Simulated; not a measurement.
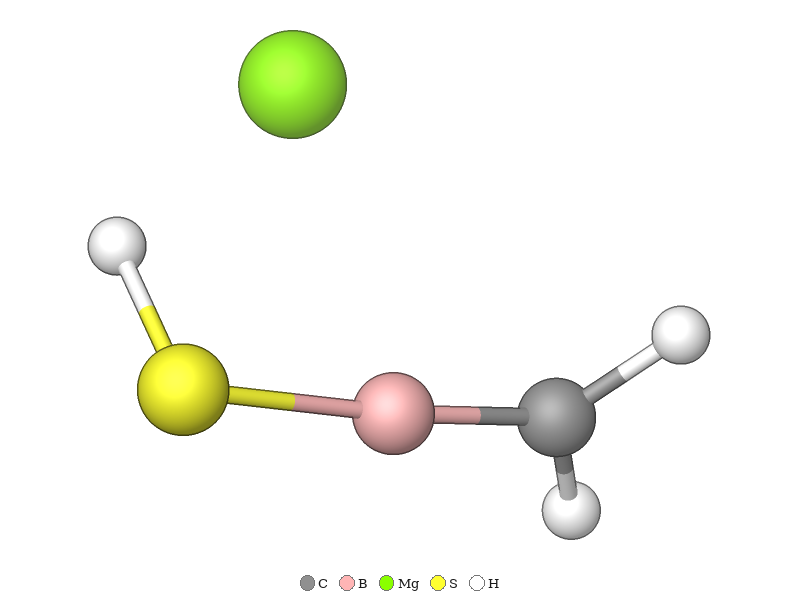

Computed geometry: PBE0-D4/def2-TZVP optimisation. No frequency run is at hand to confirm it as a minimum. Properties computed with RKS PBE0-D4/def2-TZVPP.

What does the calculation give?

The species is CH₃BMgS.
- HOMO energy (Kohn–Sham orbital): −5.08 eV
- LUMO energy (Kohn–Sham orbital): −1.13 eV
- HOMO–LUMO gap: 3.95 eV
- dispersion correction: −20.5 kJ/mol

Cost: the PBE0-D4/def2-TZVPP run behind this (7 atoms in its input) took 2.7 s of wall time on 2 threads of Arm Neoverse V1. The host was shared with other jobs. The program was a development build.
